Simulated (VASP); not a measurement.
# CdCl₂ and CdI₂ side by side

CdCl₂ and CdI₂ in single layers of one structure, both from a PBE calculation by VASP. They differ in one element alone, Cl and I, which stand in one column of the periodic table. Each panel has its zero at its own valence-band top.

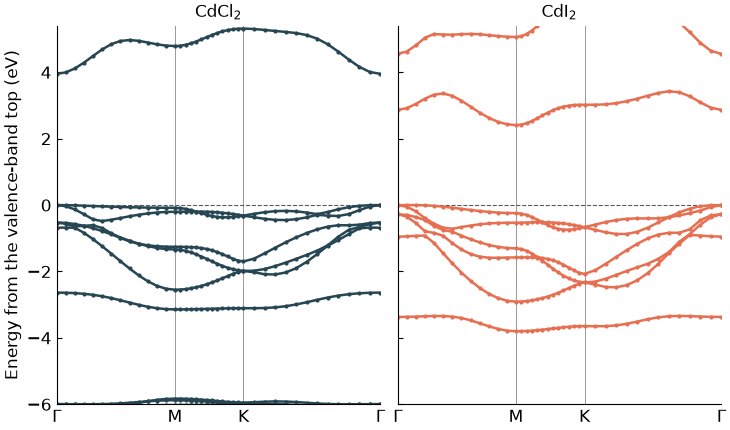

| compound | a (Å) | gap on the path (eV) | kind | valence top | conduction bottom |
| --- | --- | --- | --- | --- | --- |
| CdCl₂ | 3.84 | 3.95 | direct | Γ | Γ |
| CdI₂ | 4.23 | 2.41 | indirect | between Γ and M (about 15 % of the way from Γ) | M |

From CdCl₂ to CdI₂ the gap falls, from 3.95 to 2.41 eV. CdCl₂ is direct and CdI₂ is indirect. Spin–orbit coupling is left out, which matters most for the heaviest of them.

Wall times of the underlying runs (VASP, SCF and bands, PBE+D3(BJ), 3 atoms, k-mesh 9×9×1, cutoff 360 eV), on shared hosts:

| formula | hardware | wall time |
| --- | --- | --- |
| CdCl2 | 4 MPI ranks of Intel Xeon Platinum 8259CL at 2.50GHz (Skylake/Cascade Lake) | 40 s |
| CdI2 | 4 MPI ranks of AMD EPYC 7R43 (Zen 3) | 32 s |
